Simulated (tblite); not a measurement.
# C4H12OSi2: the cost of one run

Computed with tblite 0.8.0 and PySCF 2.14.0, with density-fitted response routines of our own, on a single molecule in the gas phase. Atoms count from 0, in the outputs and in this text.

## (1) The starting structure

19 atoms, charge 0, multiplicity 1; geometry from: force field or distance geometry start.

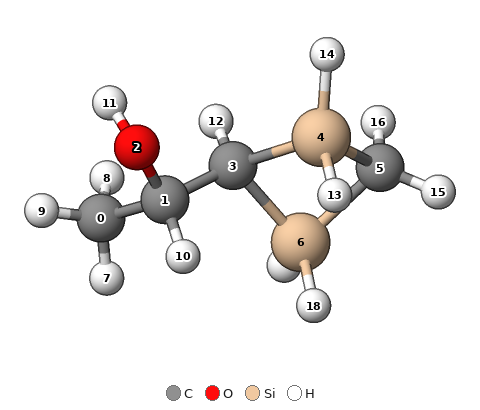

As it starts; carbon grey, oxygen red, silicon light orange, hydrogen white, atoms numbered.

## (2) Optimising the geometry with GFN2-xTB

Job settings and geometry (Å):

```
{"job": {"kind": "relax", "xc": "GFN2-xTB", "basis": "xTB"}, "charge": 0, "multiplicity": 1}
C     -2.054500     0.322900    -1.146300
C     -1.252600    -0.540200    -0.233000
O     -2.058500    -0.969900     0.806900
C     -0.083900     0.282700     0.267000
Si     1.075900    -0.614800     1.456300
C      2.432800     0.430700     0.660200
Si     1.401500     0.271300    -0.895800
H     -1.698500     0.254900    -2.189300
H     -1.902000     1.400100    -0.848300
H     -3.140100     0.076500    -1.101700
H     -0.876600    -1.395700    -0.841000
H     -2.549800    -0.197600     1.199400
H     -0.346300     1.308900     0.579900
H      1.262200    -2.002100     1.036400
H      0.855100    -0.340000     2.865800
H      3.416800    -0.051700     0.614400
H      2.426900     1.497100     1.021200
H      1.469600     1.362700    -1.830900
H      1.612200    -1.086600    -1.428800
```

Run with:

```
$ OMP_NUM_THREADS=1 python probes_run.py task.json out
```

This one command runs all jobs of the session in turn.

**Question.** How long does this first job take on 1 thread of Arm Neoverse N1, shared host, and how much memory does it need?

About 1.4 s, with a peak of 0.18 GiB.
